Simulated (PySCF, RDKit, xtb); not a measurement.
# Which structure has the formula CH2LiSb?, part 3 of 3

Given the formula CH2LiSb and nothing else, which arrangement of the atoms is the most stable in the gas at 400 K, and what are its properties?

xtb, the unnamed code and PySCF; isolated molecules. Earlier steps stand in the parts before.

### Step 11. The ranking

Energies in kcal/mol from c779a; G adds the thermal terms to the CCSD(T)/def2-TZVP energy.

```csv
label,SMILES,spin,B3LYP-D3(BJ)/def2-SVP,HF/def2-TZVP,MP2/def2-TZVP,CCSD(T)/def2-TZVP,G,share at equilibrium,T1
c779a,[H]1[Li]2[Sb][CH]12 ‡,singlet,0.0,0.0,0.0,0.0,0.0,100.0 %,0.015
c304t,[Li]1[CH2][Sb]1 ‡,triplet,5.1,-10.4,7.9,7.1,6.7,< 0.1 %,0.016
```

‡ marks the bonded skeleton alone, with all bonds drawn single: no Lewis structure was assigned that passes a check against the bond lengths.

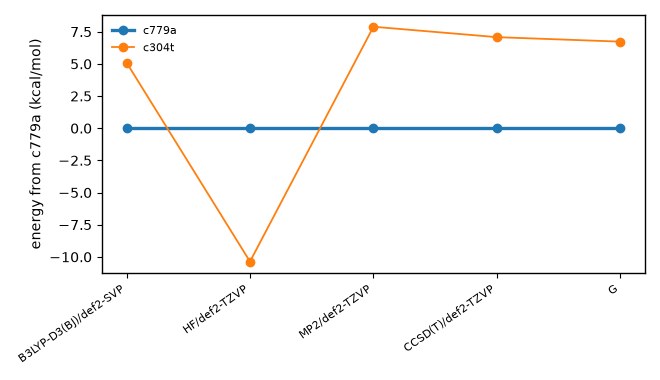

The finalists at each level, measured from c779a.

Lowest found: c779a, `[H]1[Li]2[Sb][CH]12` ‡, a singlet. Bond lengths: C1–Li2 2.096 Å, C1–Sb3 2.040 Å, Li2–Sb3 2.489 Å, C1–H4 1.119 Å, C1–H5 1.097 Å. Angles: C1–Li2–Sb3 52.0°, Li2–C1–Sb3 74.0°, C1–Sb3–Li2 54.0°, Li2–C1–H4 57.7°, Li2–C1–H5 164.3°, Sb3–C1–H4 131.7°, Sb3–C1–H5 121.8°, H4–C1–H5 106.5°.

```xyz
5

C     0.2391    0.4232    0.7828
Li   -1.1424    0.5040    2.3575
Sb   -1.0936    1.8858    0.2877
H     0.3077   -0.2511    1.6736
H     1.0816    0.1647    0.1299
```

‡ marks the bonded skeleton alone, with all bonds drawn single: no Lewis structure was assigned that passes a check against the bond lengths.

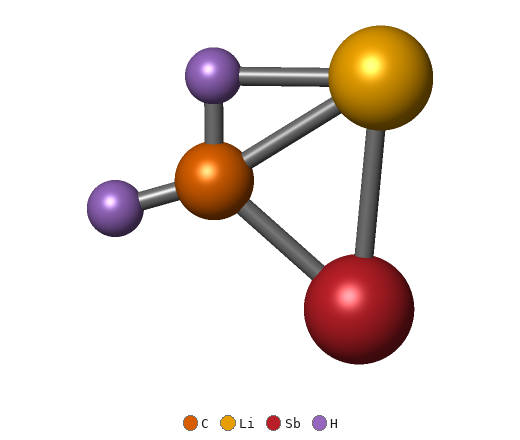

The lowest structure found, seen from a chosen angle (carbon orange, lithium amber, antimony red, hydrogen purple).

### Step 12. Density, orbitals and dipole (PBE0/def2-TZVPD)

The input, input.xyz:

```xyz
5
CH2LiSb
C      0.239111     0.423151     0.782767
Li    -1.142371     0.503954     2.357531
Sb    -1.093601     1.885789     0.287664
H      0.307691    -0.251081     1.673626
H      1.081568     0.164672     0.129888
```

The input, run.py:

```python
from pyscf import gto, dft

system = gto.Mole()
system.atom = 'input.xyz'
system.max_memory = 3720
system.ecp = {'Sb': 'def2-svp'}
system.verbose = 3
system.basis = 'def2-tzvpd'
system.build()

calc0 = dft.RKS(system, xc='pbe0')
calc0 = calc0.density_fit(auxbasis='def2-universal-jkfit')
calc0.grids.level = 3
calc0.max_cycle = 100
calc0.conv_tol = 1e-09
calc0.kernel()
if not calc0.converged:
    calc0 = calc0.newton().run(calc0.mo_coeff, calc0.mo_occ)

energy = calc0.e_tot
print('E(%s) = %.9f' % ('PBE0', energy))
grad = calc0.nuc_grad_method().kernel()
calc0.analyze()
```

Command:

```sh
OMP_NUM_THREADS=2 python run.py
```

Standard output:

```text
converged SCF energy = -286.995832399305
E(PBE0) = -286.995832399
--------------- DFRKS gradients ---------------
         x                y                z
0 C     0.0012543870    -0.0023916714     0.0019955022
1 Li     0.0010225912    -0.0008089682    -0.0000618199
2 Sb    -0.0074315827     0.0082657591    -0.0028790570
3 H    -0.0002789962    -0.0031720635     0.0049103483
4 H     0.0053586107    -0.0019788904    -0.0036644234
----------------------------------------------
**** MO energy ****
MO #1   energy= -10.2397922101981  occ= 2
MO #2   energy= -5.71398289784385  occ= 2
MO #3   energy= -3.93788723263027  occ= 2
MO #4   energy= -3.93094495936402  occ= 2
MO #5   energy= -3.92479485293192  occ= 2
MO #6   energy= -2.0382667465822   occ= 2
MO #7   energy= -1.27584880737571  occ= 2
MO #8   energy= -1.27299996835668  occ= 2
MO #9   energy= -1.26728687980508  occ= 2
MO #10  energy= -1.26230952216024  occ= 2
MO #11  energy= -1.26219414958367  occ= 2
MO #12  energy= -0.68584284857978  occ= 2
MO #13  energy= -0.501087538157709 occ= 2
MO #14  energy= -0.425707752741554 occ= 2
MO #15  energy= -0.297865325450715 occ= 2
MO #16  energy= -0.23301956405915  occ= 2
MO #17  energy= -0.17492124871878  occ= 2
MO #18  energy= -0.0668236154055304 occ= 0
MO #19  energy= -0.0470779944074984 occ= 0
MO #20  energy= 0.00431904429273332 occ= 0
MO #21  energy= 0.00645160236900176 occ= 0
MO #22  energy= 0.0217379005549194 occ= 0
MO #23  energy= 0.0416473905530115 occ= 0
MO #24  energy= 0.0578171017719295 occ= 0
MO #25  energy= 0.0588399785903538 occ= 0
MO #26  energy= 0.0688177657733513 occ= 0
MO #27  energy= 0.080156010879854  occ= 0
MO #28  energy= 0.0905939027234535 occ= 0
MO #29  energy= 0.10840756952004   occ= 0
MO #30  energy= 0.117168819156566  occ= 0
MO #31  energy= 0.124009144148736  occ= 0
MO #32  energy= 0.135497299167485  occ= 0
MO #33  energy= 0.136800881154317  occ= 0
MO #34  energy= 0.16072744226449   occ= 0
MO #35  energy= 0.170554210709952  occ= 0
MO #36  energy= 0.171132995339991  occ= 0
MO #37  energy= 0.183782927917488  occ= 0
MO #38  energy= 0.198450685273368  occ= 0
MO #39  energy= 0.218166970224363  occ= 0
MO #40  energy= 0.228893686250958  occ= 0
MO #41  energy= 0.244564341652108  occ= 0
MO #42  energy= 0.276790281477522  occ= 0
MO #43  energy= 0.287274792804687  occ= 0
MO #44  energy= 0.289602111289991  occ= 0
MO #45  energy= 0.306180492184213  occ= 0
MO #46  energy= 0.322619632691385  occ= 0
MO #47  energy= 0.337414306172376  occ= 0
MO #48  energy= 0.338056646347791  occ= 0
MO #49  energy= 0.364357649689014  occ= 0
MO #50  energy= 0.38040426726484   occ= 0
MO #51  energy= 0.391834565093787  occ= 0
MO #52  energy= 0.399238297054252  occ= 0
MO #53  energy= 0.427461995986816  occ= 0
MO #54  energy= 0.463556672031978  occ= 0
MO #55  energy= 0.466890053949856  occ= 0
MO #56  energy= 0.489824377097738  occ= 0
MO #57  energy= 0.514744001248692  occ= 0
MO #58  energy= 0.536091634598458  occ= 0
MO #59  energy= 0.562092685207094  occ= 0
MO #60  energy= 0.582014508938944  occ= 0
MO #61  energy= 0.592297498228217  occ= 0
MO #62  energy= 0.638136596188962  occ= 0
MO #63  energy= 0.692385775101643  occ= 0
MO #64  energy= 0.728233186761878  occ= 0
MO #65  energy= 0.743749107797457  occ= 0
MO #66  energy= 0.753849509423779  occ= 0
MO #67  energy= 0.824141614955568  occ= 0
MO #68  energy= 0.838926892431159  occ= 0
MO #69  energy= 0.857373825393763  occ= 0
MO #70  energy= 0.874939213829919  occ= 0
MO #71  energy= 0.891162834854237  occ= 0
MO #72  energy= 0.918663192569824  occ= 0
MO #73  energy= 0.961350533841836  occ= 0
MO #74  energy= 0.989143971066838  occ= 0
MO #75  energy= 1.06288198275597   occ= 0
MO #76  energy= 1.11628486102389   occ= 0
MO #77  energy= 1.12751900744148   occ= 0
MO #78  energy= 1.12957211473803   occ= 0
MO #79  energy= 1.26486995197906   occ= 0
MO #80  energy= 1.30976043148096   occ= 0
MO #81  energy= 1.39402689397568   occ= 0
MO #82  energy= 1.3998620789921    occ= 0
MO #83  energy= 1.40221666412693   occ= 0
MO #84  energy= 1.46663316750247   occ= 0
MO #85  energy= 1.48932345153595   occ= 0
MO #86  energy= 1.63778617506968   occ= 0
MO #87  energy= 1.68025194003774   occ= 0
MO #88  energy= 1.75124011515722   occ= 0
MO #89  energy= 1.80765942421303   occ= 0
MO #90  energy= 1.86230491300877   occ= 0
MO #91  energy= 1.89813968073003   occ= 0
MO #92  energy= 1.95456370650785   occ= 0
MO #93  energy= 2.13516155160932   occ= 0
MO #94  energy= 2.31462829659561   occ= 0
MO #95  energy= 2.40031060689629   occ= 0
MO #96  energy= 2.40131243613301   occ= 0
MO #97  energy= 2.43907713614662   occ= 0
MO #98  energy= 2.4501803535042    occ= 0
MO #99  energy= 2.49672409988038   occ= 0
MO #100 energy= 2.51262858353985   occ= 0
MO #101 energy= 2.51984409185847   occ= 0
MO #102 energy= 2.61923727308967   occ= 0
MO #103 energy= 2.63729201864642   occ= 0
MO #104 energy= 2.7137974682586    occ= 0
MO #105 energy= 2.84462423152624   occ= 0
MO #106 energy= 2.9004549841761    occ= 0
MO #107 energy= 3.06660853534888   occ= 0
MO #108 energy= 3.10484416794569   occ= 0
MO #109 energy= 3.14374297454306   occ= 0
MO #110 energy= 3.23652501828904   occ= 0
MO #111 energy= 3.25770174533098   occ= 0
MO #112 energy= 3.28088492629122   occ= 0
MO #113 energy= 3.43005886437147   occ= 0
MO #114 energy= 3.50297900076073   occ= 0
MO #115 energy= 3.55908817870474   occ= 0
MO #116 energy= 3.96584651909974   occ= 0
MO #117 energy= 4.28474431489756   occ= 0
MO #118 energy= 4.38157675695774   occ= 0
MO #119 energy= 5.87160179018358   occ= 0
MO #120 energy= 5.98155009483473   occ= 0
MO #121 energy= 6.09585912677457   occ= 0
MO #122 energy= 14.4475529854374   occ= 0
MO #123 energy= 22.1897759948416   occ= 0
MO #124 energy= 39.2340073891057   occ= 0
MO #125 energy= 39.3343270539904   occ= 0
MO #126 energy= 39.5885729722116   occ= 0
MO #127 energy= 40.2762253253697   occ= 0
MO #128 energy= 113.02859614322    occ= 0

WARN: Weak orthogonality for localized orbitals 1.6903726751188683e-08

 ** Mulliken atomic charges  **
charge of    0C =     -1.96955
charge of    1Li =      0.28699
charge of    2Sb =      1.60715
charge of    3H =     -0.01969
charge of    4H =      0.09510
Dipole moment(X, Y, Z, Debye): -0.39024, -2.55985,  4.19963
```

Wall time 9.3 s (2 threads of Arm Neoverse V1, shared host); peak memory 1.2 GiB.

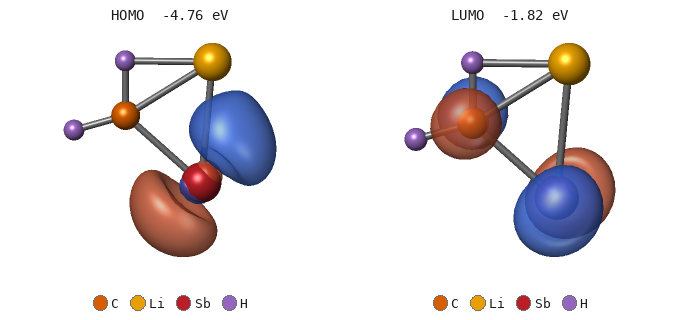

Frontier orbitals of this run, surfaces at ±0.2 Å^-3/2.

### Step 13. Electronic excitations (TD-CAM-B3LYP/def2-SVPD)

An in-house driver calls PySCF's response routines at TD-CAM-B3LYP/def2-SVPD; it has no typed input.

Standard output:

```text
coarse grid: 23240 points
cycle   1  E = -285.0686101296  dE = -2.368e+01  |g| = 2.625e+00  |ddm| = 1.129e+01
cycle   2  E = -281.4716649090  dE =  3.597e+00  |g| = 3.528e+00  |ddm| = 1.547e+01
cycle   3  E = -286.5441837370  dE = -5.073e+00  |g| = 9.070e-01  |ddm| = 1.333e+01
cycle   4  E = -286.7390213867  dE = -1.948e-01  |g| = 8.452e-01  |ddm| = 1.933e+00
cycle   5  E = -286.9414392449  dE = -2.024e-01  |g| = 1.572e-01  |ddm| = 7.771e-01
cycle   6  E = -286.9518302304  dE = -1.039e-02  |g| = 5.041e-02  |ddm| = 3.508e-01
cycle   7  E = -286.9527184396  dE = -8.882e-04  |g| = 7.628e-03  |ddm| = 7.538e-02
cycle   8  E = -286.9527477190  dE = -2.928e-05  |g| = 2.982e-03  |ddm| = 1.744e-02
cycle   9  E = -286.9527533224  dE = -5.603e-06  |g| = 1.102e-03  |ddm| = 8.104e-03
final grid: 46848 points
cycle  10  E = -286.9526366507  dE =  1.848e-07  |g| = 1.532e-03  |ddm| = 3.711e-03
cycle  11  E = -286.9526351713  dE =  1.479e-06  |g| = 2.756e-03  |ddm| = 4.228e-03
cycle  12  E = -286.9526374915  dE = -2.320e-06  |g| = 1.241e-04  |ddm| = 2.604e-03
cycle  13  E = -286.9526374995  dE = -8.015e-09  |g| = 6.044e-05  |ddm| = 2.899e-04
cycle  14  E = -286.9526375031  dE = -3.619e-09  |g| = 4.854e-06  |ddm| = 2.617e-04
cycle  15  E = -286.9526375032  dE = -3.001e-11  |g| = 1.265e-06  |ddm| = 1.720e-05
converged SCF energy = -286.9526375032

Static polarisability (au): isotropic 81.428, principal 62.674 88.405 93.204

Singlet excitations
state   eV       nm        f      main configurations
  1   1.4562    851.4   0.00001   H->L+1 0.99
  2   2.6452    468.7   0.04662   H->L 0.97
  3   4.0064    309.5   0.00304   H-1->L 0.71, H->L+3 0.22
  4   4.0680    304.8   0.07651   H->L+3 0.71, H-1->L 0.23
  5   4.1734    297.1   0.10774   H->L+2 0.71, H-1->L+1 0.15
  6   4.3029    288.1   0.10401   H-1->L+1 0.75, H->L+2 0.09
  7   4.5637    271.7   0.03956   H->L+4 0.94
  8   4.8495    255.7   0.02033   H-2->L+1 0.95

Triplet excitations (Tamm-Dancoff, eV): 0.9604 1.9438 2.4209
```

Run time: 3.3 s. Hardware: 2 threads of Arm Neoverse V1, shared host; peak memory 0.31 GiB.

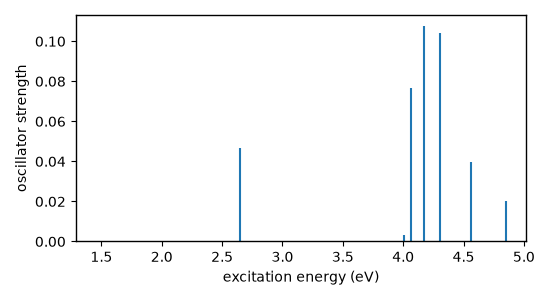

Vertical excitations as sticks.

The roots found:

```csv
excited state,energy (eV),strength
1,1.456,0.0000
2,2.645,0.0466
3,4.006,0.0030
4,4.068,0.0765
5,4.173,0.1077
6,4.303,0.1040
7,4.564,0.0396
8,4.849,0.0203
```

### Step 14. The cation at the same geometry (PBE0/def2-TZVPD)

The input, mol.xyz:

```xyz
5

C      0.239111     0.423151     0.782767
Li    -1.142371     0.503954     2.357531
Sb    -1.093601     1.885789     0.287664
H      0.307691    -0.251081     1.673626
H      1.081568     0.164672     0.129888
```

The input, input.py:

```python
from pyscf import gto, dft

mol = gto.Mole()
mol.atom = 'mol.xyz'
mol.max_memory = 3720
mol.ecp = {'Sb': 'def2-svp'}
mol.spin = 1
mol.verbose = 3
mol.basis = 'def2-tzvpd'
mol.charge = 1
mol.build()

mf = dft.UKS(mol, xc='pbe0')
mf = mf.density_fit(auxbasis='def2-universal-jkfit')
mf.conv_tol = 1e-09
mf.max_cycle = 100
mf.grids.level = 3
mf.kernel()
if not mf.converged:
    mf = mf.newton().run(mf.mo_coeff, mf.mo_occ)
for _ in range(3):
    mo, _, stable, _ = mf.stability(return_status=True)
    if stable:
        break
    mf.kernel(mf.make_rdm1(mo, mf.mo_occ))

energy = mf.e_tot
print('E = %.10f Eh' % energy)
```

Command:

```sh
OMP_NUM_THREADS=2 python input.py
```

Standard output:

```text
WARN: HOMO -0.723403516211588 >= LUMO -0.72340351621159

converged SCF energy = -286.750851373951  <S^2> = 0.86731682  2S+1 = 2.1140642
<class 'pyscf.df.df_jk.DFUKS'> wavefunction is stable in the internal stability analysis
E = -286.7508513740 Eh
```

It took 87 s on 2 threads of Arm Neoverse V1, shared host; peak memory 0.58 GiB.

### Step 15. The anion at the same geometry (PBE0/def2-TZVPD)

The input, job.py:

```python
from pyscf import gto, dft

mol = gto.Mole()
mol.atom = [
    ('C', (0.239111, 0.423151, 0.782767)),
    ('Li', (-1.142371, 0.503954, 2.357531)),
    ('Sb', (-1.093601, 1.885789, 0.287664)),
    ('H', (0.307691, -0.251081, 1.673626)),
    ('H', (1.081568, 0.164672, 0.129888)),
]
mol.spin = 1
mol.verbose = 3
mol.max_memory = 3720
mol.charge = -1
mol.basis = 'def2-tzvpd'
mol.ecp = {'Sb': 'def2-svp'}
mol.build()

mf = dft.UKS(mol, xc='pbe0')
mf = mf.density_fit(auxbasis='def2-universal-jkfit')
mf.conv_tol = 1e-09
mf.max_cycle = 100
mf.grids.level = 3
mf.kernel()
if not mf.converged:
    mf = mf.newton().run(mf.mo_coeff, mf.mo_occ)
for _ in range(3):
    mo, _, stable, _ = mf.stability(return_status=True)
    if stable:
        break
    mf.kernel(mf.make_rdm1(mo, mf.mo_occ))

e_final = mf.e_tot
print('E(%s) = %.9f' % ('PBE0', e_final))
```

Command:

```sh
OMP_NUM_THREADS=2 python job.py
```

Standard output:

```text
WARN: HOMO -0.544123259808433 >= LUMO -0.544123259808437

converged SCF energy = -287.003709635032  <S^2> = 0.80767753  2S+1 = 2.056869
<class 'pyscf.df.df_jk.DFUKS'> wavefunction has an internal instability
converged SCF energy = -287.011682096768  <S^2> = 0.76208355  2S+1 = 2.0120473
<class 'pyscf.df.df_jk.DFUKS'> wavefunction is stable in the internal stability analysis
E(PBE0) = -287.011682097
```

It took 2.2 min on 2 threads of Arm Neoverse V1, shared host; peak memory 0.59 GiB.

### Step 16. The triplet at the same geometry (PBE0/def2-TZVPD)

The input, input.py:

```python
from pyscf import gto, dft

molecule = gto.M(
    atom=[
    ('C', (0.239111, 0.423151, 0.782767)),
    ('Li', (-1.142371, 0.503954, 2.357531)),
    ('Sb', (-1.093601, 1.885789, 0.287664)),
    ('H', (0.307691, -0.251081, 1.673626)),
    ('H', (1.081568, 0.164672, 0.129888)),
],
    ecp={'Sb': 'def2-svp'},
    basis='def2-tzvpd',
    max_memory=3720,
    verbose=3,
    spin=2,
)

myscf = dft.UKS(molecule, xc='pbe0')
myscf = myscf.density_fit(auxbasis='def2-universal-jkfit')
myscf.max_cycle = 100
myscf.grids.level = 3
myscf.conv_tol = 1e-09
myscf.kernel()
if not myscf.converged:
    myscf = myscf.newton().run(myscf.mo_coeff, myscf.mo_occ)
for _ in range(3):
    mo, _, stable, _ = myscf.stability(return_status=True)
    if stable:
        break
    myscf.kernel(myscf.make_rdm1(mo, myscf.mo_occ))

energy = myscf.e_tot
print('Final energy', energy)
```

Command:

```sh
OMP_NUM_THREADS=2 python input.py
```

Standard output:

```text
WARN: HOMO -0.544123259808433 >= LUMO -0.72340351621159

WARN: HOMO -0.0307114741224215 >= LUMO -0.0512815664062298

WARN: HOMO -0.119571941473181 >= LUMO -0.161289504112681

converged SCF energy = -286.957719705091  <S^2> = 2.0121786  2S+1 = 3.0081081
<class 'pyscf.df.df_jk.DFUKS'> wavefunction is stable in the internal stability analysis
Final energy -286.95771970509065
```

Run time: 68 s. Hardware: 2 threads of Arm Neoverse V1, shared host; peak memory 0.58 GiB.

### Step 17. Stability of the closed-shell solution (PBE0/def2-SVP)

The input, start.xyz:

```xyz
5

C      0.239111     0.423151     0.782767
Li    -1.142371     0.503954     2.357531
Sb    -1.093601     1.885789     0.287664
H      0.307691    -0.251081     1.673626
H      1.081568     0.164672     0.129888
```

The input, input.py:

```python
from pyscf import gto, dft

mol = gto.M(
    atom='start.xyz',
    max_memory=3720,
    charge=0,
    verbose=3,
    ecp={'Sb': 'def2-svp'},
    basis='def2-svp',
    spin=0,
)

calc0 = dft.RKS(mol, xc='pbe0')
calc0 = calc0.density_fit(auxbasis='def2-universal-jkfit')
calc0.max_cycle = 100
calc0.grids.level = 3
calc0.kernel()
if not calc0.converged:
    calc0 = calc0.newton().run(calc0.mo_coeff, calc0.mo_occ)

e_final = calc0.e_tot
print('Final energy', e_final)
mo_i, mo_e, stable_i, stable_e = calc0.stability(internal=True, external=True, return_status=True)
print('stable: internal', stable_i, 'external', stable_e)
```

Command:

```sh
OMP_NUM_THREADS=2 python input.py
```

Standard output:

```text
converged SCF energy = -286.93743793763
Final energy -286.93743793762997
<class 'pyscf.df.df_jk.DFRKS'> wavefunction is stable in the internal stability analysis
<class 'pyscf.df.df_jk.DFRKS'> wavefunction is stable in the real -> complex stability analysis
<class 'pyscf.df.df_jk.DFRKS'> wavefunction is stable in the RHF/RKS -> UHF/UKS stability analysis
stable: internal True external True
```

Wall time 14 s (2 threads of Arm Neoverse V1, shared host); peak memory 0.4 GiB.

### Step 18. Outcome

What follows sums up all 3 parts.

| quantity | value |
| --- | --- |
| lowest structure found | [H]1[Li]2[Sb][CH]12 ‡, singlet |
| next finalist | [Li]1[CH2][Sb]1 ‡, triplet, 6.7 kcal/mol higher in G |
| share at equilibrium, among the finalists | 100.0 % |
| funnel | 12 starts, 6 minima at GFN2-xTB from these starts (9 with those found later), 7 screening runs, 3 relaxed, 2 ranked |
| lowest excitation (TD-CAM-B3LYP/def2-SVPD) | 1.46 eV (f = 0.000) |
| strongest of the states computed, same level | 4.17 eV (f = 0.108) |
| lowest triplet excitation, same level, Tamm-Dancoff | 0.96 eV |

**Reading.** The lowest structure found is `[H]1[Li]2[Sb][CH]12` ‡. Among the finalists first place is clear (6.7 kcal/mol); structures outside the list aren't covered. B3LYP-D3(BJ)/def2-SVP and MP2/def2-TZVP already put its bonding pattern lowest among the structures in one piece; HF/def2-TZVP favours the triplet [Li]1[CH2][Sb]1 ‡. Spin-orbit coupling, which matters for elements this heavy, is left out. The search is not exhaustive (a finite list of starts, one conformer a finalist), so a lower isomer can't be ruled out. Bonds to the alkali or alkaline-earth atom are largely ionic, and its place along soft bends is ill-defined. The lowest isomer need not be the one that is made and kept in a bottle, which depends on barriers.

‡ marks the bonded skeleton alone, with all bonds drawn single: no Lewis structure was assigned that passes a check against the bond lengths.
